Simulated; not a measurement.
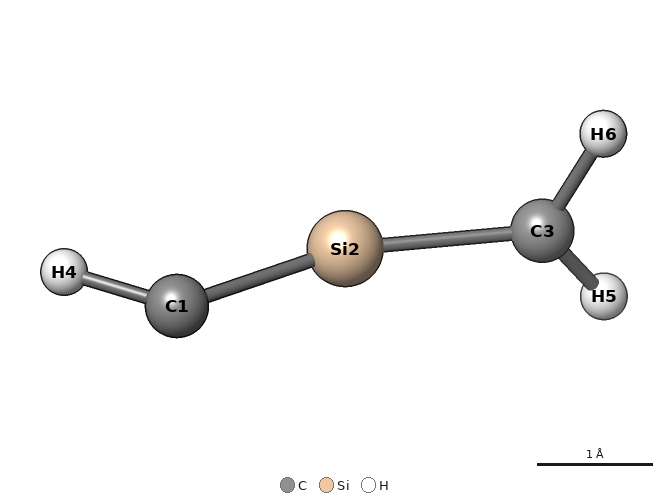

Orthographic view with a scale bar. Charge −1, singlet. Computed geometry: PBE0-D4/def2-TZVPD optimisation. No frequency run is at hand to confirm it as a minimum.

Give an XYZ file in the frame of the picture: x to the right, y up, z towards the viewer, origin at the mean of the atomic positions.

```xyz
6
C2H3Si
C   -1.85  -0.51   0.62
Si  -0.38  -0.01   0.00
C    1.33   0.15  -0.18
H   -2.84  -0.21   0.25
H    1.87  -0.42  -0.93
H    1.87   1.00   0.24
```

The PBE0-D4/def2-TZVPD run behind this (6 atoms in its input) needed 29 s of wall time on 2 threads of Arm Neoverse V1. The host was shared, and the program was a development build.
